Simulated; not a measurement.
## Molecular dynamics of AlHClOF (part 1 of 3)

System: AlHClOF.
Method: RKS BLYP/def2-SVP.

It belongs to a series of runs on one base structure; here: dynamics from the start.

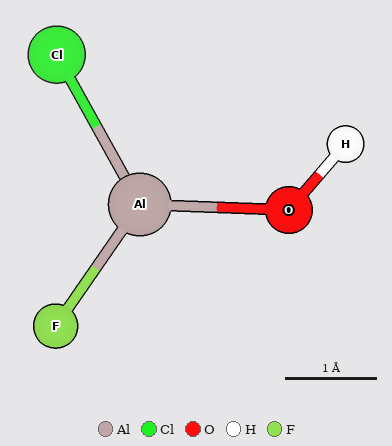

*The starting structure (ball-and-stick view, seen at a tilt). Sticks mark near contacts.*

Summary

```tsv
quantity	value
outcome	finished
mean temperature over the second half	148 K
trajectory	100 steps, 25 fs
ensemble	nvt_nose_hoover
temperature in the input	300.0 K
time step	0.25 fs
potential energy (last step)	−23894.5384 eV
mean-field energy (last step)	−23894.5384 eV
largest force (length of the vector) (last step)	0.808 eV/Å
hardware	1 thread of AMD EPYC (Zen 3), 32 GiB of memory available, shared host
wall time	99 s
peak memory	0.12 GiB
```

Notes

So short a trajectory is not equilibrated. The temperature stays far from the 300 K of the thermostat over the second half: the run isn't equilibrated.

The input
```yaml
crystal:
  periodic: [false, false, false]
  atoms:
    - { symbol: Al, position_ang: [-0.052152, -0.086907, -0.036101] }
    - { symbol: Cl, position_ang: [0.091685, -0.033413, 2.062754] }
    - { symbol: O, position_ang: [1.254185, -0.43174, -1.072139] }
    - { symbol: H, position_ang: [2.153603, -0.625119, -0.75963] }
    - { symbol: F, position_ang: [-1.527922, 0.225279, -0.744784] }
basis:
  gaussian: { orbitals: def2-SVP }
hamiltonian:
  xc: blyp
md:
  timestep: 0.25
  n_steps: 100
  ensemble: nvt_nose_hoover
  temperature: 300.0
  initial_velocities: maxwell_boltzmann
  seed: 841562
  nose_hoover: { tau: 20.0, chain_length: 1 }
```

Launch command:
```bash
dft run input.yaml --threads 1 --pin off --max-ram 2048MiB --backend cpu --events-out ev --progress --plain --runs-dir out
```

Output
```
Engine: dft, x86_64-unknown-linux-gnu
Functional definition: BLYP
  parameter beta = 0.0042
  parameter a = 0.04918
  parameter b = 0.132
  parameter c = 0.2533
  parameter d = 0.349
  exchange = b88_x(beta = beta)
  correlation = lyp_c(a = a, b = b, c = c, d = d)
737 factors; their error is unknown
mean field evaluation 1: about -23885.6412 eV, gradient 7.2e1 eV
mean field evaluation 2: about -23813.0326 eV, gradient 1.8e2 eV
mean field evaluation 4: about -23893.9818 eV, gradient 2.1e1 eV
mean field evaluation 8: about -23894.6756 eV, gradient 7.7e-2 eV
mean field evaluation 16: about -23894.6347 eV, gradient 3.2e-5 eV
mean field -23894.63466047 eV, -878.1116274071 hartree, gradient 3.2e-5 eV, S^2 0.000000; 0 other end points of the search recorded, 0 dependent functions left out
the calculation of the forces begins
reference -23894.63494838 eV, -878.1116379878 hartree; 24, 24 occupied and 45, 45 virtual orbitals, 737 factors
md step     0: t =     0.00 fs  T =   300.0 K  F+E_penalty+E_count = -23894.63466047 eV  E_kin = 0.116334 eV  conserved = -23894.51832647 eV  (26 SCF iters)
these checks for a lower state are left out or cut short: starts, cluster_reference, orbital_swaps, neighbouring_geometries, increment
737 factors; their error is unknown
mean field -23894.63428666 eV, -878.1116136697 hartree, gradient 4.7e-5 eV, S^2 0.000000; 0 other end points of the search recorded, 0 dependent functions left out
the calculation of the forces begins
reference -23894.63457441 eV, -878.1116242444 hartree; 24, 24 occupied and 45, 45 virtual orbitals, 737 factors
md step     1: t =     0.25 fs  T =   299.0 K  F+E_penalty+E_count = -23894.63428666 eV  E_kin = 0.115963 eV  conserved = -23894.51832349 eV  (25 SCF iters)
[... from here on the SCF iterations and repeated set-up lines of each step are left out, up to the last step ...]
md step     2: t =     0.50 fs  T =   296.3 K  F+E_penalty+E_count = -23894.63322010 eV  E_kin = 0.114905 eV  conserved = -23894.51831511 eV  (25 SCF iters)
md step     3: t =     0.75 fs  T =   292.2 K  F+E_penalty+E_count = -23894.63159215 eV  E_kin = 0.113291 eV  conserved = -23894.51830213 eV  (26 SCF iters)
md step     4: t =     1.00 fs  T =   287.1 K  F+E_penalty+E_count = -23894.62960625 eV  E_kin = 0.111322 eV  conserved = -23894.51828612 eV  (25 SCF iters)
md step     5: t =     1.25 fs  T =   281.7 K  F+E_penalty+E_count = -23894.62751267 eV  E_kin = 0.109249 eV  conserved = -23894.51826927 eV  (25 SCF iters)
md step     6: t =     1.50 fs  T =   276.8 K  F+E_penalty+E_count = -23894.62557407 eV  E_kin = 0.107330 eV  conserved = -23894.51825415 eV  (25 SCF iters)
md step     7: t =     1.75 fs  T =   272.8 K  F+E_penalty+E_count = -23894.62402606 eV  E_kin = 0.105801 eV  conserved = -23894.51824312 eV  (25 SCF iters)
md step     8: t =     2.00 fs  T =   270.3 K  F+E_penalty+E_count = -23894.62304042 eV  E_kin = 0.104831 eV  conserved = -23894.51823797 eV  (25 SCF iters)
md step     9: t =     2.25 fs  T =   269.5 K  F+E_penalty+E_count = -23894.62269713 eV  E_kin = 0.104499 eV  conserved = -23894.51823956 eV  (25 SCF iters)
md step    10: t =     2.50 fs  T =   270.2 K  F+E_penalty+E_count = -23894.62297113 eV  E_kin = 0.104782 eV  conserved = -23894.51824763 eV  (26 SCF iters)
md step    11: t =     2.75 fs  T =   272.2 K  F+E_penalty+E_count = -23894.62373654 eV  E_kin = 0.105554 eV  conserved = -23894.51826082 eV  (25 SCF iters)
md step    12: t =     3.00 fs  T =   274.9 K  F+E_penalty+E_count = -23894.62478750 eV  E_kin = 0.106612 eV  conserved = -23894.51827699 eV  (25 SCF iters)
md step    13: t =     3.25 fs  T =   277.8 K  F+E_penalty+E_count = -23894.62587143 eV  E_kin = 0.107706 eV  conserved = -23894.51829361 eV  (25 SCF iters)
md step    14: t =     3.50 fs  T =   280.0 K  F+E_penalty+E_count = -23894.62672849 eV  E_kin = 0.108578 eV  conserved = -23894.51830821 eV  (25 SCF iters)
md step    15: t =     3.75 fs  T =   281.1 K  F+E_penalty+E_count = -23894.62712994 eV  E_kin = 0.109000 eV  conserved = -23894.51831883 eV  (25 SCF iters)
md step    16: t =     4.00 fs  T =   280.6 K  F+E_penalty+E_count = -23894.62690936 eV  E_kin = 0.108808 eV  conserved = -23894.51832419 eV  (25 SCF iters)
md step    17: t =     4.25 fs  T =   278.3 K  F+E_penalty+E_count = -23894.62598263 eV  E_kin = 0.107918 eV  conserved = -23894.51832390 eV  (26 SCF iters)
md step    18: t =     4.50 fs  T =   274.2 K  F+E_penalty+E_count = -23894.62435495 eV  E_kin = 0.106333 eV  conserved = -23894.51831829 eV  (25 SCF iters)
md step    19: t =     4.75 fs  T =   268.6 K  F+E_penalty+E_count = -23894.62211565 eV  E_kin = 0.104144 eV  conserved = -23894.51830836 eV  (25 SCF iters)
md step    20: t =     5.00 fs  T =   261.8 K  F+E_penalty+E_count = -23894.61942303 eV  E_kin = 0.101507 eV  conserved = -23894.51829549 eV  (26 SCF iters)
md step    21: t =     5.25 fs  T =   254.3 K  F+E_penalty+E_count = -23894.61648250 eV  E_kin = 0.098626 eV  conserved = -23894.51828128 eV  (26 SCF iters)
md step    22: t =     5.50 fs  T =   246.9 K  F+E_penalty+E_count = -23894.61352130 eV  E_kin = 0.095727 eV  conserved = -23894.51826733 eV  (26 SCF iters)
md step    23: t =     5.75 fs  T =   239.9 K  F+E_penalty+E_count = -23894.61076294 eV  E_kin = 0.093034 eV  conserved = -23894.51825509 eV  (23 SCF iters)
md step    24: t =     6.00 fs  T =   234.0 K  F+E_penalty+E_count = -23894.60840374 eV  E_kin = 0.090741 eV  conserved = -23894.51824577 eV  (23 SCF iters)
md step    25: t =     6.25 fs  T =   229.5 K  F+E_penalty+E_count = -23894.60659341 eV  E_kin = 0.088998 eV  conserved = -23894.51824025 eV  (22 SCF iters)
md step    26: t =     6.50 fs  T =   226.7 K  F+E_penalty+E_count = -23894.60542074 eV  E_kin = 0.087894 eV  conserved = -23894.51823905 eV  (21 SCF iters)
md step    27: t =     6.75 fs  T =   225.5 K  F+E_penalty+E_count = -23894.60490515 eV  E_kin = 0.087448 eV  conserved = -23894.51824228 eV  (21 SCF iters)
md step    28: t =     7.00 fs  T =   225.9 K  F+E_penalty+E_count = -23894.60499475 eV  E_kin = 0.087610 eV  conserved = -23894.51824968 eV  (21 SCF iters)
md step    29: t =     7.25 fs  T =   227.6 K  F+E_penalty+E_count = -23894.60557072 eV  E_kin = 0.088263 eV  conserved = -23894.51826059 eV  (22 SCF iters)
md step    30: t =     7.50 fs  T =   230.1 K  F+E_penalty+E_count = -23894.60645809 eV  E_kin = 0.089231 eV  conserved = -23894.51827396 eV  (25 SCF iters)
md step    31: t =     7.75 fs  T =   232.9 K  F+E_penalty+E_count = -23894.60744258 eV  E_kin = 0.090304 eV  conserved = -23894.51828846 eV  (26 SCF iters)
md step    32: t =     8.00 fs  T =   235.3 K  F+E_penalty+E_count = -23894.60829244 eV  E_kin = 0.091249 eV  conserved = -23894.51830249 eV  (26 SCF iters)
md step    33: t =     8.25 fs  T =   236.9 K  F+E_penalty+E_count = -23894.60878404 eV  E_kin = 0.091846 eV  conserved = -23894.51831434 eV  (26 SCF iters)
md step    34: t =     8.50 fs  T =   237.0 K  F+E_penalty+E_count = -23894.60872898 eV  E_kin = 0.091906 eV  conserved = -23894.51832240 eV  (27 SCF iters)
md step    35: t =     8.75 fs  T =   235.5 K  F+E_penalty+E_count = -23894.60799975 eV  E_kin = 0.091303 eV  conserved = -23894.51832534 eV  (26 SCF iters)
md step    36: t =     9.00 fs  T =   232.1 K  F+E_penalty+E_count = -23894.60655051 eV  E_kin = 0.089990 eV  conserved = -23894.51832236 eV  (26 SCF iters)
md step    37: t =     9.25 fs  T =   227.0 K  F+E_penalty+E_count = -23894.60442914 eV  E_kin = 0.088016 eV  conserved = -23894.51831343 eV  (26 SCF iters)
md step    38: t =     9.50 fs  T =   220.5 K  F+E_penalty+E_count = -23894.60177731 eV  E_kin = 0.085519 eV  conserved = -23894.51829941 eV  (27 SCF iters)
md step    39: t =     9.75 fs  T =   213.3 K  F+E_penalty+E_count = -23894.59881654 eV  E_kin = 0.082719 eV  conserved = -23894.51828205 eV  (27 SCF iters)
md step    40: t =    10.00 fs  T =   206.0 K  F+E_penalty+E_count = -23894.59582046 eV  E_kin = 0.079887 eV  conserved = -23894.51826380 eV  (27 SCF iters)
md step    41: t =    10.25 fs  T =   199.4 K  F+E_penalty+E_count = -23894.59307628 eV  E_kin = 0.077308 eV  conserved = -23894.51824745 eV  (21 SCF iters)
md step    42: t =    10.50 fs  T =   194.0 K  F+E_penalty+E_count = -23894.59084109 eV  E_kin = 0.075237 eV  conserved = -23894.51823565 eV  (26 SCF iters)
md step    43: t =    10.75 fs  T =   190.5 K  F+E_penalty+E_count = -23894.58930068 eV  E_kin = 0.073859 eV  conserved = -23894.51823037 eV  (22 SCF iters)
md step    44: t =    11.00 fs  T =   188.9 K  F+E_penalty+E_count = -23894.58853863 eV  E_kin = 0.073259 eV  conserved = -23894.51823251 eV  (22 SCF iters)
md step    45: t =    11.25 fs  T =   189.3 K  F+E_penalty+E_count = -23894.58852212 eV  E_kin = 0.073404 eV  conserved = -23894.51824170 eV  (23 SCF iters)
md step    46: t =    11.50 fs  T =   191.2 K  F+E_penalty+E_count = -23894.58910739 eV  E_kin = 0.074156 eV  conserved = -23894.51825637 eV  (23 SCF iters)
md step    47: t =    11.75 fs  T =   194.1 K  F+E_penalty+E_count = -23894.59006374 eV  E_kin = 0.075286 eV  conserved = -23894.51827410 eV  (23 SCF iters)
md step    48: t =    12.00 fs  T =   197.3 K  F+E_penalty+E_count = -23894.59111114 eV  E_kin = 0.076519 eV  conserved = -23894.51829206 eV  (26 SCF iters)
md step    49: t =    12.25 fs  T =   200.0 K  F+E_penalty+E_count = -23894.59196416 eV  E_kin = 0.077571 eV  conserved = -23894.51830756 eV  (27 SCF iters)
md step    50: t =    12.50 fs  T =   201.6 K  F+E_penalty+E_count = -23894.59237398 eV  E_kin = 0.078195 eV  conserved = -23894.51831851 eV  (26 SCF iters)
md step    51: t =    12.75 fs  T =   201.7 K  F+E_penalty+E_count = -23894.59216193 eV  E_kin = 0.078212 eV  conserved = -23894.51832364 eV  (26 SCF iters)
md step    52: t =    13.00 fs  T =   199.9 K  F+E_penalty+E_count = -23894.59124003 eV  E_kin = 0.077532 eV  conserved = -23894.51832262 eV  (26 SCF iters)
md step    53: t =    13.25 fs  T =   196.4 K  F+E_penalty+E_count = -23894.58961718 eV  E_kin = 0.076161 eV  conserved = -23894.51831597 eV  (27 SCF iters)
md step    54: t =    13.50 fs  T =   191.3 K  F+E_penalty+E_count = -23894.58739192 eV  E_kin = 0.074196 eV  conserved = -23894.51830485 eV  (26 SCF iters)
md step    55: t =    13.75 fs  T =   185.2 K  F+E_penalty+E_count = -23894.58473469 eV  E_kin = 0.071802 eV  conserved = -23894.51829085 eV  (26 SCF iters)
md step    56: t =    14.00 fs  T =   178.4 K  F+E_penalty+E_count = -23894.58186322 eV  E_kin = 0.069195 eV  conserved = -23894.51827573 eV  (23 SCF iters)
md step    57: t =    14.25 fs  T =   171.8 K  F+E_penalty+E_count = -23894.57901483 eV  E_kin = 0.066610 eV  conserved = -23894.51826122 eV  (23 SCF iters)
md step    58: t =    14.50 fs  T =   165.8 K  F+E_penalty+E_count = -23894.57641890 eV  E_kin = 0.064275 eV  conserved = -23894.51824884 eV  (23 SCF iters)
md step    59: t =    14.75 fs  T =   160.9 K  F+E_penalty+E_count = -23894.57427224 eV  E_kin = 0.062387 eV  conserved = -23894.51823983 eV  (22 SCF iters)
md step    60: t =    15.00 fs  T =   157.5 K  F+E_penalty+E_count = -23894.57271900 eV  E_kin = 0.061091 eV  conserved = -23894.51823504 eV  (22 SCF iters)
md step    61: t =    15.25 fs  T =   155.9 K  F+E_penalty+E_count = -23894.57183651 eV  E_kin = 0.060465 eV  conserved = -23894.51823494 eV  (22 SCF iters)
md step    62: t =    15.50 fs  T =   156.1 K  F+E_penalty+E_count = -23894.57162762 eV  E_kin = 0.060517 eV  conserved = -23894.51823955 eV  (23 SCF iters)
md step    63: t =    15.75 fs  T =   157.8 K  F+E_penalty+E_count = -23894.57201990 eV  E_kin = 0.061176 eV  conserved = -23894.51824846 eV  (22 SCF iters)
md step    64: t =    16.00 fs  T =   160.7 K  F+E_penalty+E_count = -23894.57287189 eV  E_kin = 0.062305 eV  conserved = -23894.51826088 eV  (27 SCF iters)
md step    65: t =    16.25 fs  T =   164.3 K  F+E_penalty+E_count = -23894.57398601 eV  E_kin = 0.063708 eV  conserved = -23894.51827560 eV  (22 SCF iters)
md step    66: t =    16.50 fs  T =   168.0 K  F+E_penalty+E_count = -23894.57512780 eV  E_kin = 0.065154 eV  conserved = -23894.51829109 eV  (21 SCF iters)
md step    67: t =    16.75 fs  T =   171.2 K  F+E_penalty+E_count = -23894.57605032 eV  E_kin = 0.066398 eV  conserved = -23894.51830562 eV  (26 SCF iters)
md step    68: t =    17.00 fs  T =   173.3 K  F+E_penalty+E_count = -23894.57652214 eV  E_kin = 0.067208 eV  conserved = -23894.51831735 eV  (26 SCF iters)
md step    69: t =    17.25 fs  T =   173.8 K  F+E_penalty+E_count = -23894.57635636 eV  E_kin = 0.067396 eV  conserved = -23894.51832460 eV  (26 SCF iters)
md step    70: t =    17.50 fs  T =   172.4 K  F+E_penalty+E_count = -23894.57543741 eV  E_kin = 0.066845 eV  conserved = -23894.51832606 eV  (27 SCF iters)
md step    71: t =    17.75 fs  T =   169.0 K  F+E_penalty+E_count = -23894.57374157 eV  E_kin = 0.065527 eV  conserved = -23894.51832106 eV  (27 SCF iters)
md step    72: t =    18.00 fs  T =   163.8 K  F+E_penalty+E_count = -23894.57134737 eV  E_kin = 0.063517 eV  conserved = -23894.51830980 eV  (26 SCF iters)
md step    73: t =    18.25 fs  T =   157.3 K  F+E_penalty+E_count = -23894.56843227 eV  E_kin = 0.060986 eV  conserved = -23894.51829346 eV  (27 SCF iters)
md step    74: t =    18.50 fs  T =   150.1 K  F+E_penalty+E_count = -23894.56525388 eV  E_kin = 0.058188 eV  conserved = -23894.51827415 eV  (21 SCF iters)
md step    75: t =    18.75 fs  T =   142.9 K  F+E_penalty+E_count = -23894.56211674 eV  E_kin = 0.055424 eV  conserved = -23894.51825467 eV  (23 SCF iters)
md step    76: t =    19.00 fs  T =   136.7 K  F+E_penalty+E_count = -23894.55932831 eV  E_kin = 0.052998 eV  conserved = -23894.51823804 eV  (22 SCF iters)
md step    77: t =    19.25 fs  T =   132.0 K  F+E_penalty+E_count = -23894.55715138 eV  E_kin = 0.051173 eV  conserved = -23894.51822707 eV  (19 SCF iters)
md step    78: t =    19.50 fs  T =   129.3 K  F+E_penalty+E_count = -23894.55576088 eV  E_kin = 0.050127 eV  conserved = -23894.51822359 eV  (19 SCF iters)
md step    79: t =    19.75 fs  T =   128.7 K  F+E_penalty+E_count = -23894.55521438 eV  E_kin = 0.049921 eV  conserved = -23894.51822819 eV  (19 SCF iters)
md step    80: t =    20.00 fs  T =   130.2 K  F+E_penalty+E_count = -23894.55544182 eV  E_kin = 0.050492 eV  conserved = -23894.51824008 eV  (19 SCF iters)
md step    81: t =    20.25 fs  T =   133.2 K  F+E_penalty+E_count = -23894.55625698 eV  E_kin = 0.051661 eV  conserved = -23894.51825723 eV  (22 SCF iters)
md step    82: t =    20.50 fs  T =   137.1 K  F+E_penalty+E_count = -23894.55738838 eV  E_kin = 0.053162 eV  conserved = -23894.51827692 eV  (22 SCF iters)
md step    83: t =    20.75 fs  T =   141.0 K  F+E_penalty+E_count = -23894.55852263 eV  E_kin = 0.054688 eV  conserved = -23894.51829582 eV  (22 SCF iters)
md step    84: t =    21.00 fs  T =   144.2 K  F+E_penalty+E_count = -23894.55935329 eV  E_kin = 0.055932 eV  conserved = -23894.51831122 eV  (27 SCF iters)
md step    85: t =    21.25 fs  T =   146.1 K  F+E_penalty+E_count = -23894.55962468 eV  E_kin = 0.056640 eV  conserved = -23894.51832111 eV  (26 SCF iters)
md step    86: t =    21.50 fs  T =   146.1 K  F+E_penalty+E_count = -23894.55916493 eV  E_kin = 0.056636 eV  conserved = -23894.51832442 eV  (27 SCF iters)
md step    87: t =    21.75 fs  T =   144.0 K  F+E_penalty+E_count = -23894.55790437 eV  E_kin = 0.055842 eV  conserved = -23894.51832110 eV  (27 SCF iters)
md step    88: t =    22.00 fs  T =   140.0 K  F+E_penalty+E_count = -23894.55587814 eV  E_kin = 0.054289 eV  conserved = -23894.51831194 eV  (26 SCF iters)
md step    89: t =    22.25 fs  T =   134.3 K  F+E_penalty+E_count = -23894.55321513 eV  E_kin = 0.052096 eV  conserved = -23894.51829838 eV  (26 SCF iters)
md step    90: t =    22.50 fs  T =   127.5 K  F+E_penalty+E_count = -23894.55011659 eV  E_kin = 0.049458 eV  conserved = -23894.51828223 eV  (23 SCF iters)
md step    91: t =    22.75 fs  T =   120.2 K  F+E_penalty+E_count = -23894.54682847 eV  E_kin = 0.046616 eV  conserved = -23894.51826539 eV  (23 SCF iters)
md step    92: t =    23.00 fs  T =   113.0 K  F+E_penalty+E_count = -23894.54361154 eV  E_kin = 0.043827 eV  conserved = -23894.51824964 eV  (22 SCF iters)
md step    93: t =    23.25 fs  T =   106.6 K  F+E_penalty+E_count = -23894.54071257 eV  E_kin = 0.041337 eV  conserved = -23894.51823657 eV  (22 SCF iters)
md step    94: t =    23.50 fs  T =   101.5 K  F+E_penalty+E_count = -23894.53833892 eV  E_kin = 0.039357 eV  conserved = -23894.51822739 eV  (19 SCF iters)
md step    95: t =    23.75 fs  T =    98.1 K  F+E_penalty+E_count = -23894.53663841 eV  E_kin = 0.038037 eV  conserved = -23894.51822290 eV  (19 SCF iters)
md step    96: t =    24.00 fs  T =    96.6 K  F+E_penalty+E_count = -23894.53568541 eV  E_kin = 0.037459 eV  conserved = -23894.51822351 eV  (19 SCF iters)
md step    97: t =    24.25 fs  T =    97.0 K  F+E_penalty+E_count = -23894.53547379 eV  E_kin = 0.037622 eV  conserved = -23894.51822914 eV  (19 SCF iters)
md step    98: t =    24.50 fs  T =    99.2 K  F+E_penalty+E_count = -23894.53591688 eV  E_kin = 0.038449 eV  conserved = -23894.51823933 eV  (20 SCF iters)
md step    99: t =    24.75 fs  T =   102.6 K  F+E_penalty+E_count = -23894.53685467 eV  E_kin = 0.039786 eV  conserved = -23894.51825313 eV  (19 SCF iters)
these checks for a lower state are left out or cut short: starts, cluster_reference, orbital_swaps, neighbouring_geometries, increment
737 factors; their error is unknown
mean field -23894.53806814 eV, -878.1080777045 hartree, gradient 6.6e-6 eV, S^2 0.000000; 0 other end points of the search recorded, 0 dependent functions left out
the calculation of the forces begins
reference -23894.53836020 eV, -878.1080884377 hartree; 24, 24 occupied and 45, 45 virtual orbitals, 737 factors
737 factors; their error is unknown
mean field -23894.53806814 eV, -878.1080777045 hartree, gradient 6.6e-6 eV, S^2 0.000000; 1 other end points of the search recorded, 0 dependent functions left out
the calculation of the forces begins
reference -23894.53836020 eV, -878.1080884377 hartree; 24, 24 occupied and 45, 45 virtual orbitals, 737 factors
md step   100: t =    25.00 fs  T =   106.8 K  F+E_penalty+E_count = -23894.53806814 eV  E_kin = 0.041421 eV  conserved = -23894.51826922 eV  (27 SCF iters)
```
